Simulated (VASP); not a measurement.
Rh: geometry relaxation (part 1 of 2)

System: Rh (Fm-3m, 1 atom in the cell).
Method: Kohn-Sham DFT of a periodic cell, PBE, VASP PAW PBE potentials, recommended, no spin polarisation (VASP 6.6.1).

The structure was built on a prototype by a generator; it need not be a known phase.

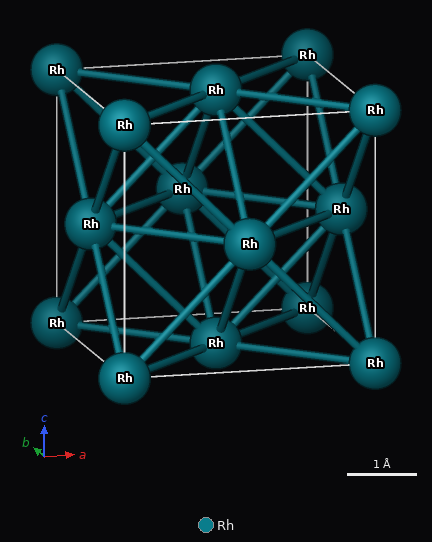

Fig. 1: The input geometry (ball-and-stick view of the cell 4 times as large as that of the calculation, set on its symmetry axes, seen slightly off an axis).

### INCAR
```
PREC = Accurate ; ENCUT = 230
EDIFF = 1E-7 ; ISMEAR = 1
SIGMA = 0.1 ; LREAL = F
LASPH = T ; NELM = 120
ALGO = Normal ; ISIF = 3
LWAVE = F ; LCHARG = F
GGA = PE ; IBRION = 2
NSW = 60 ; EDIFFG = -0.005
```

### KPOINTS
```
regular mesh
0
Gamma
  18 18 18
```

### POSCAR
```
Rh
1.0
    0.0000000000      1.8900000000      1.8900000000
    1.8900000000      0.0000000000      1.8900000000
    1.8900000000      1.8900000000      0.0000000000
Rh
1
Direct
    0.0000000000      0.0000000000      0.0000000000
```

Launched with:
```bash
cat potpaw_PBE.64/Rh_pv/POTCAR > POTCAR
mpirun -np 1 vasp_std > vasp.out
```

### OSZICAR
```
N       E                     dE             d eps       ncg     rms          rms(c)
DAV:   1     0.518677496599E+02    0.51868E+02   -0.62711E+03  4779   0.831E+02
DAV:   2    -0.715981081438E+01   -0.59028E+02   -0.56398E+02  4521   0.248E+02
DAV:   3    -0.767504840889E+01   -0.51524E+00   -0.51387E+00  4980   0.253E+01
DAV:   4    -0.767701972605E+01   -0.19713E-02   -0.19712E-02  4563   0.155E+00
DAV:   5    -0.767704158787E+01   -0.21862E-04   -0.21861E-04  4906   0.141E-01    0.106E+01
DAV:   6    -0.716341812289E+01    0.51362E+00   -0.11108E+00  4515   0.154E+01    0.347E+00
DAV:   7    -0.714416389631E+01    0.19254E-01   -0.29228E-02  4845   0.223E+00    0.151E+00
DAV:   8    -0.714121630829E+01    0.29476E-02   -0.29882E-03  4434   0.853E-01    0.258E-01
DAV:   9    -0.714103571701E+01    0.18059E-03   -0.70025E-05  4839   0.128E-01    0.861E-03
DAV:  10    -0.714103740057E+01   -0.16836E-05   -0.12159E-06  4734   0.144E-02    0.153E-03
DAV:  11    -0.714103741605E+01   -0.15483E-07   -0.10208E-07  3056   0.466E-03
   1 F= -.71410374E+01 E0= -.71409910E+01  d E =-.714104E+01
       N       E                     dE             d eps       ncg     rms          rms(c)
DAV:   1    -0.246502196793E+02   -0.17509E+02   -0.29743E+02  4473   0.268E+02    0.683E+01
DAV:   2    -0.723177691786E+01    0.17418E+02   -0.29913E+01  4320   0.932E+01    0.952E+00
DAV:   3    -0.575679760017E+01    0.14750E+01   -0.31354E+00  4641   0.281E+01    0.107E+01
DAV:   4    -0.576926226562E+01   -0.12465E-01   -0.74460E-02  4816   0.346E+00    0.397E+00
DAV:   5    -0.578561197493E+01   -0.16350E-01   -0.19491E-02  4806   0.173E+00    0.422E-01
DAV:   6    -0.578479866635E+01    0.81331E-03   -0.10204E-03  4821   0.381E-01    0.139E-01
DAV:   7    -0.578475203888E+01    0.46627E-04   -0.76661E-05  4884   0.144E-01    0.937E-03
DAV:   8    -0.578475301216E+01   -0.97328E-06   -0.53367E-07  4900   0.766E-03    0.188E-03
DAV:   9    -0.578475396204E+01   -0.94989E-06   -0.24807E-08  3066   0.248E-03    0.507E-04
DAV:  10    -0.578475401507E+01   -0.53029E-07   -0.16435E-09  2577   0.523E-04
   2 F= -.57847540E+01 E0= -.57848178E+01  d E =0.135628E+01
       N       E                     dE             d eps       ncg     rms          rms(c)
DAV:   1    -0.227159917393E+02   -0.16931E+02   -0.28341E+02  4545   0.294E+02    0.333E+01
DAV:   2    -0.734427879136E+01    0.15372E+02   -0.36053E+01  4473   0.794E+01    0.203E+01
DAV:   3    -0.710571587770E+01    0.23856E+00   -0.90727E-01  4857   0.130E+01    0.116E+01
DAV:   4    -0.716151318130E+01   -0.55797E-01   -0.60655E-02  4650   0.303E+00    0.409E+00
DAV:   5    -0.717771348621E+01   -0.16200E-01   -0.13653E-02  4836   0.149E+00    0.498E-01
DAV:   6    -0.717703997207E+01    0.67351E-03   -0.45661E-04  4581   0.305E-01    0.705E-02
DAV:   7    -0.717703271684E+01    0.72552E-05   -0.12933E-05  4918   0.479E-02    0.211E-02
DAV:   8    -0.717702943263E+01    0.32842E-05   -0.68146E-07  4731   0.124E-02    0.543E-03
DAV:   9    -0.717702893892E+01    0.49371E-06   -0.53694E-08  2643   0.310E-03    0.515E-04
DAV:  10    -0.717702898061E+01   -0.41689E-07   -0.18884E-09  2361   0.449E-04
   3 F= -.71770290E+01 E0= -.71770153E+01  d E =-.359916E-01
       N       E                     dE             d eps       ncg     rms          rms(c)
DAV:   1    -0.717933700151E+01   -0.23081E-02   -0.32370E-02  4542   0.293E+00    0.347E-01
DAV:   2    -0.717724882999E+01    0.20882E-02   -0.45023E-03  4494   0.998E-01    0.606E-02
DAV:   3    -0.717721895312E+01    0.29877E-04   -0.10506E-04  4659   0.143E-01    0.310E-02
DAV:   4    -0.717724061206E+01   -0.21659E-04   -0.15661E-05  4575   0.517E-02    0.260E-03
DAV:   5    -0.717723952595E+01    0.10861E-05   -0.19075E-07  4088   0.599E-03    0.120E-03
DAV:   6    -0.717723883058E+01    0.69537E-06   -0.16140E-08  2370   0.196E-03    0.110E-04
DAV:   7    -0.717723884727E+01   -0.16687E-07   -0.13849E-09  2199   0.426E-04
   4 F= -.71772388E+01 E0= -.71772275E+01  d E =-.362014E-01
       N       E                     dE             d eps       ncg     rms          rms(c)
DAV:   1    -0.717740240124E+01   -0.16357E-03   -0.26143E-03  4533   0.834E-01    0.984E-02
DAV:   2    -0.717723022142E+01    0.17218E-03   -0.36326E-04  4485   0.284E-01    0.174E-02
DAV:   3    -0.717722926094E+01    0.96048E-06   -0.84510E-06  4656   0.405E-02    0.882E-03
DAV:   4    -0.717723420099E+01   -0.49401E-05   -0.12618E-06  4590   0.147E-02    0.735E-04
DAV:   5    -0.717723392151E+01    0.27949E-06   -0.15253E-08  2646   0.174E-03    0.322E-04
DAV:   6    -0.717723374537E+01    0.17614E-06   -0.15022E-09  2181   0.567E-04    0.330E-05
DAV:   7    -0.717723374659E+01   -0.12219E-08   -0.21244E-10  2163   0.148E-04
   5 F= -.71772337E+01 E0= -.71772231E+01  d E =-.361963E-01
       N       E                     dE             d eps       ncg     rms          rms(c)
DAV:   1    -0.717981683463E+01   -0.25831E-02   -0.42065E-02  4527   0.335E+00    0.391E-01
DAV:   2    -0.717714381273E+01    0.26730E-02   -0.58775E-03  4479   0.114E+00    0.707E-02
DAV:   3    -0.717709009299E+01    0.53720E-04   -0.13171E-04  4662   0.159E-01    0.356E-02
DAV:   4    -0.717708012182E+01    0.99712E-05   -0.20021E-05  4578   0.583E-02    0.282E-03
DAV:   5    -0.717708087831E+01   -0.75649E-06   -0.23781E-07  4443   0.657E-03    0.133E-03
DAV:   6    -0.717708153000E+01   -0.65169E-06   -0.17134E-08  2391   0.204E-03    0.146E-04
DAV:   7    -0.717708150522E+01    0.24783E-07   -0.95384E-10  2178   0.340E-04
   6 F= -.71770815E+01 E0= -.71770682E+01  d E =0.152241E-03
       N       E                     dE             d eps       ncg     rms          rms(c)
DAV:   1    -0.717911021943E+01   -0.20287E-02   -0.28854E-02  4533   0.277E+00    0.328E-01
DAV:   2    -0.717724816086E+01    0.18621E-02   -0.40100E-03  4482   0.942E-01    0.573E-02
DAV:   3    -0.717722185616E+01    0.26305E-04   -0.93666E-05  4659   0.135E-01    0.293E-02
DAV:   4    -0.717724198736E+01   -0.20131E-04   -0.13962E-05  4581   0.488E-02    0.246E-03
DAV:   5    -0.717724096732E+01    0.10200E-05   -0.16976E-07  3899   0.567E-03    0.113E-03
DAV:   6    -0.717724031724E+01    0.65008E-06   -0.14669E-08  2319   0.187E-03    0.107E-04
DAV:   7    -0.717724033006E+01   -0.12820E-07   -0.13929E-09  2175   0.417E-04
   7 F= -.71772403E+01 E0= -.71772292E+01  d E =-.658347E-05
```

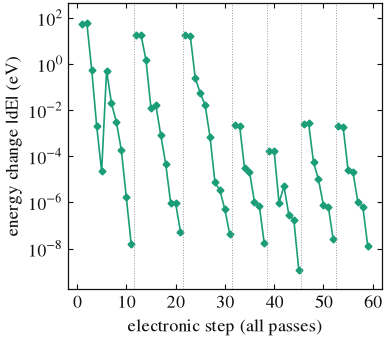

Fig. 2: Convergence of the self-consistent field: energy change |dE| against the electronic step. Each stretch between dotted lines is the SCF of one geometry step of a relaxation. The 7 ionic steps take 7 to 11 electronic steps each. The density is held fixed in the first few steps, and dE rises again when its update begins.

### Parts of OUTCAR
```
PREC = Accurate
   ENCUT = 230
   EDIFF = 1E-7
   ISMEAR = 1
   LREAL = F
   LASPH = T
   NELM = 120
   ISIF = 3
   GGA = PE
   IBRION = 2
   NSW = 60
   EDIFFG = -0.005

 ion  position               nearest neighbor table
   1  0.000  0.000  0.000-

  LATTYP: Found a face centered cubic cell.
 ALAT       =     3.7800000000

  Lattice vectors:

 A1 = (   0.0000000000,   1.8900000000,   1.8900000000)
 A2 = (   1.8900000000,   0.0000000000,   1.8900000000)
 A3 = (   1.8900000000,   1.8900000000,   0.0000000000)

Analysis of symmetry for initial positions (statically):
=====================================================================
 Subroutine PRICEL returns:
 Original cell was already a primitive cell.

 Routine SETGRP: Setting up the symmetry group for a
 face centered cubic supercell.

 Subroutine GETGRP returns: Found 48 space group operations
 (whereof 48 operations were pure point group operations)
 out of a pool of 48 trial point group operations.

The static configuration has the point symmetry O_h .

Analysis of symmetry for dynamics (positions and initial velocities):
=====================================================================
 Subroutine PRICEL returns:
 Original cell was already a primitive cell.

 Routine SETGRP: Setting up the symmetry group for a
 face centered cubic supercell.

 Subroutine GETGRP returns: Found 48 space group operations
 (whereof 48 operations were pure point group operations)
 out of a pool of 48 trial point group operations.

The dynamic configuration has the point symmetry O_h .

 Subroutine INISYM returns: Found 48 space group operations
 (whereof 48 operations are pure point group operations),
 and found     1 'primitive' translations

----------------------------------------------------------------------------------------

                                     Primitive cell

  volume of cell :      13.5025

  direct lattice vectors                    reciprocal lattice vectors
     0.000000000  1.890000000  1.890000000    -0.264550265  0.264550265  0.264550265
     1.890000000  0.000000000  1.890000000     0.264550265 -0.264550265  0.264550265
     1.890000000  1.890000000  0.000000000     0.264550265  0.264550265 -0.264550265

  length of vectors
     2.672863633  2.672863633  2.672863633     0.458214499  0.458214499  0.458214499

  position of ions in fractional coordinates (direct lattice)
     0.000000000  0.000000000  0.000000000

  ion indices of the primitive-cell ions
   primitive index   ion index
                 1           1

----------------------------------------------------------------------------------------

 KPOINTS: regular mesh

Automatic generation of k-mesh.
 Grid dimensions read from file:
 generate k-points for:   18   18   18

 Generating k-lattice:

  Cartesian coordinates                     Fractional coordinates (reciprocal lattice)
    -0.014697237  0.014697237  0.014697237     0.055555556  0.000000000  0.000000000
     0.014697237 -0.014697237  0.014697237     0.000000000  0.055555556  0.000000000
     0.014697237  0.014697237 -0.014697237     0.000000000  0.000000000  0.055555556

  Length of vectors
     0.025456361  0.025456361  0.025456361

  Shift w.r.t. Gamma in fractional coordinates (k-lattice)
     0.000000000  0.000000000  0.000000000

 Subroutine IBZKPT returns following result:
 ===========================================

 Found    195 irreducible k-points:

 Following reciprocal coordinates:
            Coordinates               Weight
  0.000000  0.000000  0.000000      1.000000
  0.055556  0.000000  0.000000      8.000000
  0.111111  0.000000  0.000000      8.000000
  0.166667  0.000000  0.000000      8.000000
  0.222222  0.000000  0.000000      8.000000
  0.277778  0.000000  0.000000      8.000000
  0.333333  0.000000  0.000000      8.000000
  0.388889  0.000000  0.000000      8.000000
  0.444444  0.000000  0.000000      8.000000
  0.500000  0.000000  0.000000      4.000000
  0.055556  0.055556  0.000000      6.000000
  0.111111  0.055556  0.000000     24.000000
  0.166667  0.055556  0.000000     24.000000
  0.222222  0.055556  0.000000     24.000000
  0.277778  0.055556  0.000000     24.000000
  0.333333  0.055556  0.000000     24.000000
  0.388889  0.055556  0.000000     24.000000
  0.444444  0.055556  0.000000     24.000000
  0.500000  0.055556  0.000000     24.000000
 -0.444444  0.055556  0.000000     24.000000
 -0.388889  0.055556  0.000000     24.000000
 -0.333333  0.055556  0.000000     24.000000
 -0.277778  0.055556  0.000000     24.000000
 -0.222222  0.055556  0.000000     24.000000
 [... further k-points ...]
   k-points           NKPTS =    195   k-points in BZ     NKDIM =    195   number of bands    NBANDS=     11
   number of dos      NEDOS =    301   number of ions     NIONS =      1
   total plane-waves  NPLWV =   2744
   dimension x,y,z NGX =    14 NGY =   14 NGZ =   14
   dimension x,y,z NGXF=    28 NGYF=   28 NGZF=   28
   ions per type =               1
   NGX,Y,Z   is equivalent  to a cutoff of   8.71,  8.71,  8.71 a.u.
   NGXF,Y,Z  is equivalent  to a cutoff of  17.42, 17.42, 17.42 a.u.
 SYSTEM =  unknown system
   PREC   = accura    normal or accurate (medium, high low for compatibility)
   ISTART =      0    job   : 0-new  1-cont  2-samecut
   ICHARG =      2    charge: 1-file 2-atom 10-const
   ISPIN  =      1    spin polarized calculation?
   LNONCOLLINEAR =      F non collinear calculations
   LSORBIT =      F    spin-orbit coupling
   LASPH  =      T    aspherical Exc in radial PAW
   ENCUT  =  230.0 eV  16.90 Ry    4.11 a.u.   3.31  3.31  3.31*2*pi/ulx,y,z
   NELM   =    120;   NELMIN=  2; NELMDL= -5     # of ELM steps
   EDIFF  = 0.1E-06   stopping-criterion for ELM
   LREAL  =      F    real-space projection
   EDIFFG = -.5E-02   stopping-criterion for IOM
   NSW    =     60    number of steps for IOM
   IBRION =      2    ionic relax: 0-MD 1-quasi-New 2-CG
   NFREE  =      1    steps in history (QN), initial steepest desc. (CG)
   ISIF   =      3    stress and relaxation
   ISYM   =      2    0-nonsym 1-usesym 2-fastsym
   POTIM  = 0.5000    time-step for ionic-motion
   TEBEG  =    0.0;   TEEND  =   0.0 temperature during run
   PSTRESS=    0.0 pullay stress
   NELECT =      15.0000    total number of electrons
   NUPDOWN=      -1.0000    fix difference up-down
   EMIN   =  10.00;   EMAX   =-10.00  energy-range for DOS
   EFERMI =   0.00;   METHOD = LEGACY
   ISMEAR =     1;   SIGMA  =   0.10  broadening in eV -4-tet -1-fermi 0-gaus
   EFERMI_NEDOS =   21; number of points for ismear=-14 and -15
   IALGO  =     38    algorithm
   IMIX   =      4    mixing-type and parameters
     AMIX     =   0.40;   BMIX     =  1.00
     AMIX_MAG =   1.60;   BMIX_MAG =  1.00
  volume/ion in A,a.u.               =      13.50        91.12
  Fermi-wavevector in a.u.,A,eV,Ry     =   1.695509  3.204048 39.113361  2.874751
  Thomas-Fermi vector in A             =   2.776540
   LORBIT       =      0    0 simple, 1 ext, 2 COOP (PROOUT), +10 PAW based schemes
   GGA     = PE    functional components
   LHFCALC =     F    Hartree Fock is set to
   AEXX    =    0.0000 exact exchange contribution
   IVDW    =     0    specifies the selected vdW correction
   LEPSILON=     F    determine dielectric tensor
   LRPA    =     F    only Hartree local field effects (RPA)
 conjugate gradient relaxation of ions
 non-spin polarized calculation
 Methfessel and Paxton  Order N= 1 SIGMA  =   0.10
  energy-cutoff  :      230.00
  volume of cell :       13.50
 maximum number of plane-waves:       114
 NGX is ok and might be reduce to    14
   NGX =  7   NGY =  7   NGZ =  7

--------------------------------------- Ionic step        1  -------------------------------------------

 number of electron      15.0000045 magnetization

 Free energy of the ion-electron system (eV)
  ---------------------------------------------------
  ext. energy  EPLUGINS =         0.00000000
  ---------------------------------------------------
  free energy    TOTEN  =        -7.14103742 eV

  energy without entropy =       -7.14089821  energy(sigma->0) =       -7.14099101

------------------------ aborting loop because EDIFF is reached ----------------------------------------

  FORCE on cell =-STRESS in cart. coord.  units (eV):
  Direction    XX          YY          ZZ          XY          YZ          ZX
  --------------------------------------------------------------------------------------
  -------------------------------------------------------------------------------------
  Total       -1.8606472     -1.8606472     -1.8606472     -0.0000000      0.0000000      0.0000000
  in kB     -220.7797410   -220.7797410   -220.7797410     -0.0000000      0.0000000      0.0000000
  external PRESSURE =    -220.7797410 kB  Pullay stress =       0.0000000 kB

 VOLUME and BASIS-vectors are now :
 -----------------------------------------------------------------------------
  energy-cutoff  :      230.00
  volume of cell :       13.50
      direct lattice vectors                 reciprocal lattice vectors
     0.000000000  1.890000000  1.890000000    -0.264550265  0.264550265  0.264550265
     1.890000000  0.000000000  1.890000000     0.264550265 -0.264550265  0.264550265
     1.890000000  1.890000000  0.000000000     0.264550265  0.264550265 -0.264550265

 POSITION                                       TOTAL-FORCE (eV/Angst)
 -----------------------------------------------------------------------------------
      0.00000      0.00000      0.00000        -0.000000      0.000000     -0.000000
 -----------------------------------------------------------------------------------
    total drift:                               -0.000000     -0.000000     -0.000000

  FREE ENERGIE OF THE ION-ELECTRON SYSTEM (eV)
  ---------------------------------------------------
  free  energy   TOTEN  =        -7.1410374161 eV
```

Time and hardware: the PBE cell relaxation behind this took 17 s of wall time on one MPI rank of Intel Xeon 6975P-C (Granite Rapids). The host was shared with other jobs.
